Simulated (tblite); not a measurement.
# C$_{4}$H$_{8}$Cl$_{2}$Si: geometry relaxation (part 1 of 3)

The run: geometry relaxation of C$_{4}$H$_{8}$Cl$_{2}$Si. Method and program: GFN2-xTB geometry optimisation, gas phase (tblite 0.8.0).

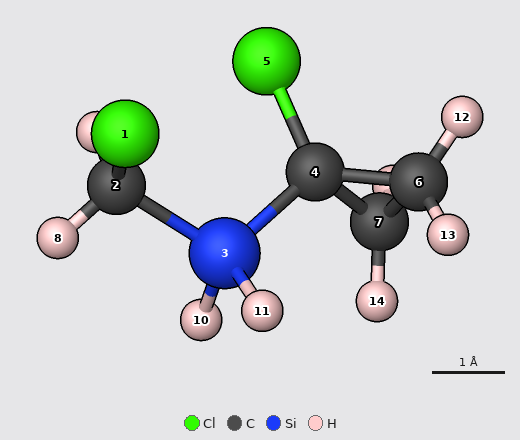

Fig. 1: The structure as given in the input (ball-and-stick view, seen at an oblique angle; atoms are numbered from 1 in the order of the input). Bond lengths as drawn: C–C 1.49 to 1.53 Å, C–Cl 1.77 to 1.79 Å, C–H 1.09 to 1.12 Å, C–Si 1.86 Å and H–Si 1.47 to 1.48 Å.

Input
```
{"job": {"kind": "relax", "xc": "GFN2-xTB", "basis": "xTB"}, "charge": 0, "multiplicity": 1}
Cl     2.810400     1.948800    -0.095100
C      2.421400     0.226200    -0.051900
Si     0.752000    -0.155700    -0.777000
C     -0.573200     0.083500     0.500600
Cl     0.056100     0.074800     2.177200
C     -1.902900     0.667900     0.190500
C     -1.776500    -0.824000     0.260600
H      3.166200    -0.279300    -0.700900
H      2.527000    -0.198900     0.973900
H      0.686200    -1.589300    -1.135500
H      0.486500     0.602000    -2.010900
H     -2.455400     1.111600     1.046300
H     -2.172900     1.046900    -0.790500
H     -1.842400    -1.331400    -0.732200
H     -2.186900    -1.375200     1.122900
```

The first line tells a small driver script what to run in tblite; the rest is the geometry in Å.

Run as:
```bash
OMP_NUM_THREADS=1 python <driver script> task.json out
```

The program's output
```
step      E/eV     max force
  0    -637.42758    1.686
  1    -637.55133    0.718
  2    -637.60815    0.568
  3    -637.63951    0.477
  4    -637.67065    0.568
  5    -637.69176    0.443
  6    -637.70499    0.229
  7    -637.71062    0.188
  8    -637.71475    0.202
  9    -637.72023    0.215
 10    -637.72670    0.208
 11    -637.73172    0.159
 12    -637.73487    0.149
 13    -637.73750    0.159
 14    -637.74051    0.144
 15    -637.74339    0.122
 16    -637.74569    0.152
 17    -637.74776    0.143
 18    -637.75008    0.122
 19    -637.75243    0.139
 20    -637.75434    0.101
 21    -637.75587    0.094
 22    -637.75738    0.111
 23    -637.75887    0.092
 24    -637.75997    0.067
 25    -637.76064    0.068
 26    -637.76119    0.065
 27    -637.76183    0.061
 28    -637.76249    0.059
 29    -637.76298    0.043
 30    -637.76334    0.048
 31    -637.76370    0.064
 32    -637.76412    0.081
 33    -637.76451    0.069
 34    -637.76477    0.038
 35    -637.76495    0.032
 36    -637.76514    0.044
 37    -637.76543    0.069
 38    -637.76581    0.077
 39    -637.76620    0.061
 40    -637.76655    0.044
 41    -637.76690    0.045
 42    -637.76737    0.058
 43    -637.76799    0.076
 44    -637.76864    0.069
 45    -637.76919    0.074
 46    -637.76969    0.075
 47    -637.77030    0.071
 48    -637.77119    0.084
 49    -637.77230    0.104
 50    -637.77336    0.083
 51    -637.77426    0.075
 52    -637.77514    0.071
 53    -637.77602    0.087
 54    -637.77688    0.099
 55    -637.77769    0.077
 56    -637.77845    0.126
 57    -637.77952    0.102
 58    -637.78109    0.080
 59    -637.78204    0.075
 60    -637.78274    0.076
 61    -637.78356    0.075
 62    -637.78455    0.097
 63    -637.78521    0.063
 64    -637.78597    0.057
 65    -637.78645    0.053
 66    -637.78702    0.060
 67    -637.78779    0.070
 68    -637.78875    0.068
 69    -637.78953    0.069
 70    -637.79011    0.050
 71    -637.79059    0.061
 72    -637.79113    0.062
 73    -637.79171    0.058
 74    -637.79226    0.059
 75    -637.79283    0.061
 76    -637.79360    0.086
 77    -637.79458    0.095
 78    -637.79556    0.109
 79    -637.79627    0.091
 80    -637.79708    0.077
 81    -637.79795    0.084
 82    -637.79946    0.103
 83    -637.80116    0.106
 84    -637.80236    0.077
 85    -637.80289    0.045
 86    -637.80313    0.044
 87    -637.80335    0.045
 88    -637.80377    0.048
 89    -637.80432    0.049
 90    -637.80496    0.076
 91    -637.80584    0.096
 92    -637.80709    0.111
 93    -637.80891    0.111
 94    -637.81095    0.089
 95    -637.81228    0.092
 96    -637.81192    0.077
 97    -637.81326    0.046
 98    -637.81359    0.050
 99    -637.81472    0.066
100    -637.81545    0.068
101    -637.81688    0.080
102    -637.81791    0.097
103    -637.81922    0.076
104    -637.82039    0.081
105    -637.82161    0.067
106    -637.82268    0.069
107    -637.82343    0.101
108    -637.82443    0.088
109    -637.82553    0.055
110    -637.82670    0.065
111    -637.82742    0.061
112    -637.82831    0.078
113    -637.82944    0.098
114    -637.83089    0.095
115    -637.83183    0.087
116    -637.83261    0.074
117    -637.83334    0.066
118    -637.83395    0.051
119    -637.83434    0.055
120    -637.83474    0.057
121    -637.83522    0.047
122    -637.83568    0.033
123    -637.83595    0.029
124    -637.83610    0.028
125    -637.83622    0.023
126    -637.83631    0.023
127    -637.83638    0.017
128    -637.83643    0.020
129    -637.83647    0.012
130    -637.83650    0.012
131    -637.83653    0.013
132    -637.83655    0.014
133    -637.83657    0.010
134    -637.83659    0.009
```

Trajectory as extended XYZ (Å, eV, eV/Å), 32 of the 135 frames kept, from step=0 to step=134
```
15
Properties=species:S:1:pos:R:3:forces:R:3 step=0 energy=-637.42758
Cl    2.8104    1.9488   -0.0951   -0.0340   0.1100   0.1940
C     2.4214    0.2262   -0.0519    1.1990  -0.9720   0.1800
Si    0.7520   -0.1557   -0.7770   -0.4020  -0.2410  -1.0990
C    -0.5732    0.0835    0.5006   -0.4760  -0.7180   0.0180
Cl    0.0561    0.0748    2.1772   -0.4360   0.2400  -0.2950
C    -1.9029    0.6679    0.1905   -1.2180  -0.0540   1.1650
C    -1.7765   -0.8240    0.2606   -0.0910  -0.2520  -0.2350
H     3.1662   -0.2793   -0.7009   -0.1710   0.3200   0.4940
H     2.5270   -0.1989    0.9739    0.1080   0.6120  -0.6500
H     0.6862   -1.5893   -1.1355    0.1980   0.0900   0.0290
H     0.4865    0.6020   -2.0109    0.0290   0.0390   0.1910
H    -2.4554    1.1116    1.0463    0.4450  -0.0540  -0.8160
H    -2.1729    1.0469   -0.7905    0.4750   0.3150   0.3480
H    -1.8424   -1.3314   -0.7322    0.1500   0.2030   1.1920
H    -2.1869   -1.3752    1.1229    0.2230   0.3640  -0.7170
15
Properties=species:S:1:pos:R:3:forces:R:3 step=4 energy=-637.67065
Cl    2.8034    1.9424   -0.0751   -0.0720  -0.0580   0.0280
C     2.4471    0.1919   -0.0685    0.0480   0.0650  -0.1000
Si    0.7436   -0.1681   -0.8224    0.0230  -0.0100   0.0420
C    -0.6003    0.0366    0.4847    0.0620   0.1420  -0.0310
Cl    0.0107    0.0980    2.1499   -0.1380   0.0960  -0.0020
C    -1.9524    0.6407    0.2202    0.2140   0.2740   0.0290
C    -1.7956   -0.8277    0.2656   -0.1570  -0.1920   0.0290
H     3.2031   -0.2779   -0.6848    0.2280  -0.0300   0.0260
H     2.5464   -0.1587    0.9554    0.0440   0.0460  -0.0200
H     0.7071   -1.5972   -1.1412    0.1170  -0.1210  -0.1100
H     0.4844    0.6229   -2.0148   -0.0240   0.1440  -0.0600
H    -2.4539    1.1358    1.0316   -0.0500   0.0800   0.1260
H    -2.1269    1.0803   -0.7462    0.0690   0.2070  -0.0710
H    -1.8345   -1.3416   -0.6696   -0.0940  -0.3560  -0.2970
H    -2.1867   -1.3695    1.0932   -0.2690  -0.2860   0.4110
15
Properties=species:S:1:pos:R:3:forces:R:3 step=9 energy=-637.72023
Cl    2.7871    1.9415   -0.0704   -0.0300   0.0130  -0.0460
C     2.4681    0.1862   -0.0871   -0.1300   0.0650  -0.0390
Si    0.7490   -0.1775   -0.8354    0.0350  -0.0210   0.1000
C    -0.6121    0.0220    0.4786    0.0660  -0.1580  -0.0370
Cl   -0.0231    0.1243    2.1496   -0.0130   0.0080  -0.0020
C    -1.9453    0.6498    0.2225   -0.0470  -0.1680  -0.1150
C    -1.8268   -0.8449    0.2720    0.0060   0.0930   0.0210
H     3.2536   -0.2770   -0.6734    0.0970   0.0190  -0.0380
H     2.5572   -0.1455    0.9420    0.0070  -0.0630   0.0590
H     0.7391   -1.6118   -1.1672    0.0560   0.0390  -0.0730
H     0.4818    0.6503   -2.0128    0.0090   0.0090   0.0830
H    -2.4475    1.1472    1.0397    0.0650  -0.0190   0.0010
H    -2.1008    1.1247   -0.7370    0.0050  -0.0380   0.0490
H    -1.8613   -1.3918   -0.6637   -0.1060   0.0510   0.1670
H    -2.2235   -1.3897    1.1207   -0.0220   0.1700  -0.1300
15
Properties=species:S:1:pos:R:3:forces:R:3 step=13 energy=-637.73750
Cl    2.7686    1.9498   -0.0841   -0.0300  -0.0260   0.0130
C     2.4769    0.1892   -0.0938    0.0440  -0.0390   0.0500
Si    0.7592   -0.1890   -0.8272    0.0010  -0.0270  -0.0450
C    -0.6108   -0.0095    0.4770   -0.0190   0.0260  -0.0130
Cl   -0.0379    0.1383    2.1563   -0.0150  -0.0660  -0.0850
C    -1.9387    0.6397    0.2079    0.0710   0.0680   0.0810
C    -1.8431   -0.8459    0.2754   -0.0010  -0.0530   0.0100
H     3.2855   -0.2612   -0.6680   -0.0840   0.0580  -0.0050
H     2.5595   -0.1555    0.9354    0.0390   0.0630   0.0020
H     0.7724   -1.6093   -1.2037    0.0220  -0.0120  -0.0450
H     0.4836    0.6644   -1.9831   -0.0010   0.0180   0.0480
H    -2.4179    1.1374    1.0383    0.0160   0.0450  -0.0080
H    -2.0933    1.1378   -0.7376    0.0260  -0.1020  -0.0410
H    -1.9097   -1.4148   -0.6379    0.0170  -0.0040  -0.0850
H    -2.2589   -1.3633    1.1231   -0.0860   0.0510   0.1230
15
Properties=species:S:1:pos:R:3:forces:R:3 step=17 energy=-637.74776
Cl    2.7485    1.9506   -0.0891   -0.0350   0.0540   0.0370
C     2.4799    0.1882   -0.0878   -0.0360   0.0320  -0.0020
Si    0.7673   -0.2036   -0.8266   -0.0140  -0.0130  -0.0060
C    -0.6096   -0.0311    0.4703   -0.0110  -0.0500   0.0180
Cl   -0.0458    0.1263    2.1429    0.0890  -0.0710   0.0870
C    -1.9229    0.6389    0.2073   -0.0620  -0.0320  -0.0720
C    -1.8553   -0.8520    0.2825   -0.0650   0.0560   0.0230
H     3.2883   -0.2404   -0.6715    0.0050  -0.0500  -0.0260
H     2.5732   -0.1489    0.9404    0.0470   0.0180   0.0490
H     0.7983   -1.6109   -1.2395   -0.0020  -0.0450  -0.0270
H     0.4844    0.6793   -1.9532   -0.0060   0.0490  -0.0410
H    -2.3946    1.1459    1.0363    0.0280   0.0650  -0.0370
H    -2.0818    1.1154   -0.7467    0.0260   0.0040  -0.0540
H    -1.9364   -1.4226   -0.6325   -0.0040   0.0210   0.0770
H    -2.2980   -1.3271    1.1454    0.0410  -0.0370  -0.0260
15
Properties=species:S:1:pos:R:3:forces:R:3 step=22 energy=-637.75738
Cl    2.7164    1.9628   -0.0810   -0.0280  -0.0050   0.0020
C     2.4762    0.1938   -0.0808    0.0340  -0.0270   0.0070
Si    0.7671   -0.2197   -0.8280    0.0000   0.0100  -0.0200
C    -0.6123   -0.0606    0.4714   -0.0020   0.0400   0.0160
Cl   -0.0290    0.0873    2.1457   -0.0150  -0.0360  -0.0370
C    -1.9153    0.6375    0.1945    0.0810   0.0540   0.0540
C    -1.8793   -0.8478    0.2971    0.0380  -0.0480  -0.0010
H     3.2831   -0.2303   -0.6768   -0.0430   0.0450   0.0380
H     2.5994   -0.1334    0.9506   -0.0390  -0.0020  -0.0700
H     0.8200   -1.6205   -1.2800   -0.0240   0.0720   0.0240
H     0.4847    0.7024   -1.9328    0.0110  -0.0610   0.0390
H    -2.3648    1.1786    1.0149   -0.0010   0.0400  -0.0640
H    -2.0609    1.0940   -0.7724    0.0380   0.0150  -0.0010
H    -1.9651   -1.4273   -0.6080   -0.0480  -0.0560  -0.0260
H    -2.3246   -1.3087    1.1637   -0.0020  -0.0410   0.0390
15
Properties=species:S:1:pos:R:3:forces:R:3 step=26 energy=-637.76119
Cl    2.6953    1.9678   -0.0767   -0.0170   0.0110   0.0010
C     2.4728    0.1972   -0.0796   -0.0110   0.0190  -0.0040
Si    0.7675   -0.2238   -0.8256    0.0110   0.0110   0.0150
C    -0.6103   -0.0715    0.4732    0.0080  -0.0290  -0.0100
Cl   -0.0226    0.0617    2.1431   -0.0050  -0.0080   0.0280
C    -1.9008    0.6401    0.1915   -0.0310  -0.0330  -0.0160
C    -1.8842   -0.8498    0.3040   -0.0150   0.0160  -0.0110
H     3.2789   -0.2195   -0.6759    0.0400   0.0180  -0.0350
H     2.6031   -0.1300    0.9475   -0.0420  -0.0310   0.0350
H     0.8244   -1.6132   -1.2942   -0.0210  -0.0250   0.0100
H     0.4861    0.7029   -1.9196   -0.0150   0.0070  -0.0420
H    -2.3518    1.2030    0.9944    0.0000   0.0060   0.0200
H    -2.0415    1.0870   -0.7820    0.0630  -0.0140   0.0080
H    -1.9883   -1.4376   -0.5961   -0.0010   0.0110   0.0020
H    -2.3330   -1.3063    1.1742    0.0360   0.0390  -0.0010
15
Properties=species:S:1:pos:R:3:forces:R:3 step=30 energy=-637.76334
Cl    2.6790    1.9732   -0.0729   -0.0100  -0.0050   0.0270
C     2.4724    0.2002   -0.0790   -0.0130  -0.0020  -0.0120
Si    0.7691   -0.2235   -0.8257   -0.0270  -0.0140  -0.0250
C    -0.6088   -0.0809    0.4741    0.0080   0.0090   0.0150
Cl   -0.0216    0.0446    2.1470   -0.0160  -0.0100  -0.0040
C    -1.8961    0.6384    0.1906    0.0420   0.0240  -0.0030
C    -1.8881   -0.8498    0.3047    0.0160   0.0050   0.0110
H     3.2824   -0.2062   -0.6801   -0.0010   0.0210   0.0350
H     2.5930   -0.1348    0.9488    0.0090   0.0100  -0.0350
H     0.8195   -1.6127   -1.2967   -0.0060  -0.0210   0.0090
H     0.4834    0.7014   -1.9221   -0.0080  -0.0040  -0.0150
H    -2.3446    1.2166    0.9854    0.0110  -0.0440   0.0030
H    -2.0144    1.0810   -0.7866    0.0030   0.0080  -0.0200
H    -2.0011   -1.4417   -0.5917    0.0060   0.0180   0.0060
H    -2.3286   -1.2978    1.1823   -0.0140   0.0060   0.0080
15
Properties=species:S:1:pos:R:3:forces:R:3 step=35 energy=-637.76495
Cl    2.6612    1.9776   -0.0609   -0.0240   0.0060   0.0190
C     2.4661    0.2034   -0.0827   -0.0030   0.0140  -0.0010
Si    0.7657   -0.2286   -0.8332    0.0170  -0.0090   0.0150
C    -0.6030   -0.0872    0.4767    0.0110  -0.0060  -0.0090
Cl   -0.0239    0.0286    2.1515    0.0180   0.0060   0.0000
C    -1.8824    0.6410    0.1873   -0.0090  -0.0110  -0.0020
C    -1.8877   -0.8471    0.3079    0.0080   0.0030  -0.0070
H     3.2865   -0.1899   -0.6761    0.0010  -0.0050  -0.0210
H     2.5868   -0.1366    0.9424   -0.0100  -0.0030   0.0100
H     0.8140   -1.6200   -1.2966    0.0020  -0.0190  -0.0030
H     0.4782    0.6983   -1.9282   -0.0090  -0.0180  -0.0040
H    -2.3348    1.2159    0.9806    0.0090   0.0230   0.0040
H    -1.9919    1.0785   -0.7940   -0.0140   0.0150   0.0240
H    -2.0087   -1.4397   -0.5863    0.0150  -0.0070   0.0000
H    -2.3306   -1.2862    1.1896   -0.0120   0.0120  -0.0240
15
Properties=species:S:1:pos:R:3:forces:R:3 step=39 energy=-637.76620
Cl    2.6367    1.9845   -0.0415   -0.0180  -0.0150  -0.0070
C     2.4621    0.2082   -0.0854    0.0090  -0.0090   0.0150
Si    0.7688   -0.2385   -0.8389   -0.0450   0.0010   0.0410
C    -0.5951   -0.0910    0.4766   -0.0320  -0.0080   0.0260
Cl   -0.0174    0.0192    2.1548    0.0100   0.0100  -0.0520
C    -1.8725    0.6427    0.1869    0.0110   0.0280   0.0040
C    -1.8837   -0.8445    0.3068   -0.0140   0.0050  -0.0020
H     3.2868   -0.1772   -0.6790    0.0040   0.0340  -0.0020
H     2.5783   -0.1383    0.9381    0.0100  -0.0160   0.0040
H     0.8101   -1.6328   -1.2949    0.0230  -0.0080  -0.0020
H     0.4701    0.6840   -1.9343    0.0000  -0.0180  -0.0140
H    -2.3229    1.2219    0.9786    0.0150  -0.0050   0.0160
H    -1.9819    1.0848   -0.7915    0.0040   0.0120  -0.0160
H    -2.0055   -1.4409   -0.5849    0.0100   0.0090  -0.0070
H    -2.3383   -1.2741    1.1867    0.0130  -0.0190  -0.0030
15
Properties=species:S:1:pos:R:3:forces:R:3 step=43 energy=-637.76799
Cl    2.5953    1.9899   -0.0163   -0.0210  -0.0080  -0.0100
C     2.4550    0.2116   -0.0856   -0.0350  -0.0150  -0.0020
Si    0.7641   -0.2535   -0.8384    0.0520  -0.0130  -0.0540
C    -0.5916   -0.0980    0.4795    0.0150   0.0220  -0.0540
Cl   -0.0038    0.0086    2.1483    0.0120   0.0120   0.0500
C    -1.8578    0.6510    0.1861   -0.0410  -0.0230  -0.0040
C    -1.8846   -0.8380    0.3048   -0.0250   0.0110   0.0040
H     3.2880   -0.1481   -0.6840   -0.0160   0.0210   0.0120
H     2.5715   -0.1464    0.9340    0.0420  -0.0190  -0.0040
H     0.8123   -1.6509   -1.2923    0.0240   0.0300   0.0250
H     0.4589    0.6566   -1.9450    0.0080  -0.0310   0.0170
H    -2.3018    1.2304    0.9811   -0.0060   0.0020   0.0090
H    -1.9649    1.0969   -0.7917    0.0200   0.0010   0.0130
H    -1.9988   -1.4387   -0.5852   -0.0250   0.0350  -0.0100
H    -2.3463   -1.2633    1.1826   -0.0030  -0.0230   0.0090
15
Properties=species:S:1:pos:R:3:forces:R:3 step=48 energy=-637.77119
Cl    2.5028    1.9959    0.0280   -0.0270   0.0180   0.0180
C     2.4383    0.2163   -0.0844    0.0680  -0.0020   0.0070
Si    0.7689   -0.2858   -0.8478   -0.0540   0.0070   0.0340
C    -0.5820   -0.1075    0.4736   -0.0170  -0.0130   0.0660
Cl    0.0192   -0.0067    2.1445   -0.0420  -0.0080  -0.0460
C    -1.8389    0.6614    0.1864    0.0610   0.0450   0.0360
C    -1.8900   -0.8251    0.3037    0.0250  -0.0080  -0.0140
H     3.2867   -0.0856   -0.6909    0.0070  -0.0190  -0.0330
H     2.5772   -0.1689    0.9229    0.0130   0.0130  -0.0060
H     0.8325   -1.6839   -1.2824    0.0280  -0.0440   0.0140
H     0.4411    0.5991   -1.9641    0.0210   0.0130  -0.0330
H    -2.2636    1.2476    0.9875   -0.0210  -0.0030  -0.0100
H    -1.9268    1.1198   -0.7870   -0.0400  -0.0160  -0.0030
H    -2.0064   -1.4203   -0.5890   -0.0550   0.0130  -0.0270
H    -2.3636   -1.2483    1.1771    0.0340   0.0050  -0.0030
15
Properties=species:S:1:pos:R:3:forces:R:3 step=52 energy=-637.77514
Cl    2.3949    1.9998    0.0787    0.0160  -0.0210   0.0250
C     2.4296    0.2221   -0.0829   -0.0260  -0.0130  -0.0520
Si    0.7704   -0.3184   -0.8517    0.0380  -0.0170  -0.0020
C    -0.5719   -0.1168    0.4737   -0.0030  -0.0150  -0.0490
Cl    0.0337   -0.0259    2.1363   -0.0100  -0.0400   0.0580
C    -1.8122    0.6782    0.1947   -0.0310  -0.0100  -0.0250
C    -1.8909   -0.8102    0.2998   -0.0530   0.0350  -0.0180
H     3.2821   -0.0240   -0.7077    0.0250   0.0170  -0.0380
H     2.5976   -0.1901    0.9094   -0.0030   0.0440  -0.0100
H     0.8659   -1.7271   -1.2605   -0.0030   0.0330   0.0450
H     0.4317    0.5372   -1.9931    0.0430  -0.0310   0.0410
H    -2.2342    1.2683    0.9935    0.0130   0.0020   0.0230
H    -1.8976    1.1368   -0.7789   -0.0320   0.0040  -0.0040
H    -2.0345   -1.3857   -0.6024    0.0040  -0.0070   0.0000
H    -2.3689   -1.2361    1.1693    0.0220   0.0180   0.0070
15
Properties=species:S:1:pos:R:3:forces:R:3 step=56 energy=-637.77845
Cl    2.3127    1.9978    0.1253    0.0430  -0.0620  -0.0320
C     2.4253    0.2250   -0.0937    0.0880   0.0890   0.0140
Si    0.7781   -0.3493   -0.8517   -0.0070   0.0160   0.0340
C    -0.5676   -0.1287    0.4662   -0.0590   0.0460   0.0250
Cl    0.0361   -0.0533    2.1384   -0.0440  -0.0610  -0.0710
C    -1.7965    0.6923    0.1973   -0.0200  -0.0170   0.0060
C    -1.9033   -0.7929    0.2919    0.0520  -0.0270   0.0220
H     3.2856    0.0302   -0.7322   -0.0780   0.0520   0.0490
H     2.6153   -0.1936    0.8922    0.0190  -0.0120  -0.0510
H     0.8961   -1.7586   -1.2324   -0.0110  -0.0590   0.0220
H     0.4381    0.4825   -2.0052    0.0140   0.0090  -0.0210
H    -2.2049    1.2837    1.0037    0.0400  -0.0050  -0.0120
H    -1.8876    1.1525   -0.7744    0.0020   0.0360  -0.0080
H    -2.0612   -1.3610   -0.6130    0.0020  -0.0020   0.0140
H    -2.3707   -1.2187    1.1658   -0.0390  -0.0010   0.0100
15
Properties=species:S:1:pos:R:3:forces:R:3 step=61 energy=-637.78356
Cl    2.1877    1.9929    0.1955    0.0470   0.0340  -0.0160
C     2.4180    0.2489   -0.1030   -0.0560  -0.0020   0.0010
Si    0.7880   -0.3983   -0.8472    0.0260   0.0030  -0.0200
C    -0.5665   -0.1439    0.4554    0.0260  -0.0600  -0.0370
Cl    0.0356   -0.1311    2.1237    0.0210   0.0020   0.0480
C    -1.7707    0.7134    0.1979    0.0130  -0.0230  -0.0070
C    -1.9185   -0.7706    0.2879   -0.0320   0.0240  -0.0190
H     3.2734    0.1422   -0.7630   -0.0160   0.0140  -0.0140
H     2.6527   -0.2054    0.8550    0.0490  -0.0070   0.0250
H     0.9342   -1.8204   -1.1803   -0.0140   0.0160   0.0470
H     0.4493    0.3944   -2.0290   -0.0070  -0.0030  -0.0190
H    -2.1425    1.3172    1.0109   -0.0240   0.0080   0.0120
H    -1.8544    1.1811   -0.7724    0.0110   0.0070   0.0350
H    -2.1020   -1.3252   -0.6198   -0.0150  -0.0240   0.0050
H    -2.3887   -1.1872    1.1664   -0.0290   0.0100  -0.0390
```

The GFN2-xTB geometry optimisation behind this (15 atoms in its input) took 1.9 s of wall time on one thread of Arm Neoverse N1, with a peak memory of 0.18 GiB. The host was shared with other jobs.
